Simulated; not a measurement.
## Ga2Se2 bilayer, AB: dipole of the cell against applied field, fitted and tested on a withheld row

System: Ga2Se2 bilayer, AB, 4 Se and 4 Ga in the cell. Cell as run: a = 3.575, b = 3.575, c = 30.194 Å, angles 90.0, 90.0, 120.0°, 8 atoms. From the study “Ga2Se2 bilayer (AB) in a perpendicular field”.

Method: plane-wave DFT, RPBE-D3(BJ), built-in PAW; response to a field along the normal, atoms held. Semilocal functionals give gaps that are too small, and excitons are not included. The field series itself is without spin-orbit coupling. RPBE with D3(BJ) overbinds, and the relaxed cell is some per cent too small.

Results; the value marked ? is withheld:

| applied field (V/Å) | dipole of the cell (e·Å) |
| --- | --- |
| -0.2 | -0.1599 |
| -0.1 | ? |
| 0 | 0.0052 |
| 0.1 | 0.0878 |
| 0.2 | 0.1704 |
| 0.35 | 0.2944 |

**Question.** Choose a law, fit it, and give the withheld dipole of the cell (applied field = -0.1 V/Å).

**Law.** In a weak field the induced dipole is proportional to the field, so the points should lie on a straight line whose intercept is the permanent dipole. In symbols, p = c0 + c1 F, with dipole of the cell in e·Å.

**Fit.** Least squares on 5 rows: the means are 0.09 for F and 0.07958 for the value; the sums about the means are Sxx = 0.172 and Sxy = 0.142069. So c1 = Sxy/Sxx = 0.825983 and c0 = 0.07958 − c1 × 0.09 = 0.0052416.

```csv
applied field (V/Å),computed,fit,computed − fit
-0.2,-0.1599,-0.15996,0.00006
0,0.0052,0.00524,-0.00004
0.1,0.0878,0.08784,-0.00004
0.2,0.1704,0.17044,-0.00004
0.35,0.2944,0.29434,0.00006
```

The slope, 0.826 e Å²/V, is the response of the cell; times 14.40 eV Å it is a polarisability volume α of 11.9 Å³. Over the cell's area of 11.07 Å², 4πα/A = 13.5 Å, which in a slab model is d (1 − 1/ε).

**Prediction.** At applied field = -0.1 V/Å the law predicts -0.07736 e·Å. The computed value is -0.0773 e·Å, within one unit of its last digit of the prediction. The row lies between fitted rows, so this is an interpolation. The miss is of the size of the rounding of the printed values.

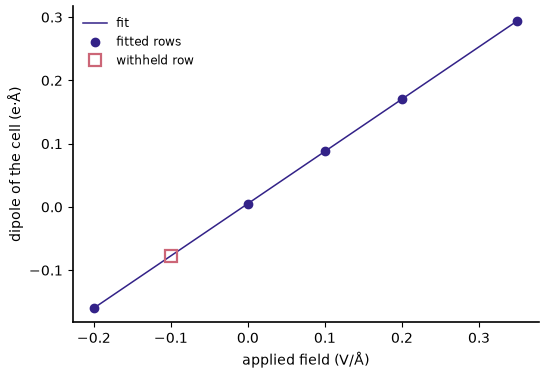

The rows, the fitted law and the withheld row.

Measured cost of this study's runs, whether or not they are used above (RPBE-D3(BJ), GaSe, 8 atoms, k-mesh 12×12×1, cutoff 420 eV), all on 8 threads of Arm Neoverse V2, shared host:

| run | runs | wall time |
| --- | --- | --- |
| SCF, bands and DOS | 2 | 27 to 28 s each |
| SCF and bands | 4 | 17 s each |

[Logs are printed without paths, hosts, clocks, repeated set-up lines and the standing remarks that a program may print on its own settings, such as how far it seeks lower states.]

[Hosts, paths, dates, database ids (printed as entryN), source tags and the programs' standing remarks are cut or masked in the printed files.]

[Maps of the electrostatic potential energy from the program leave out the sawtooth potential of an applied field or a dipole correction, so their vacuum need not be flat; planar profiles and work functions include it.]
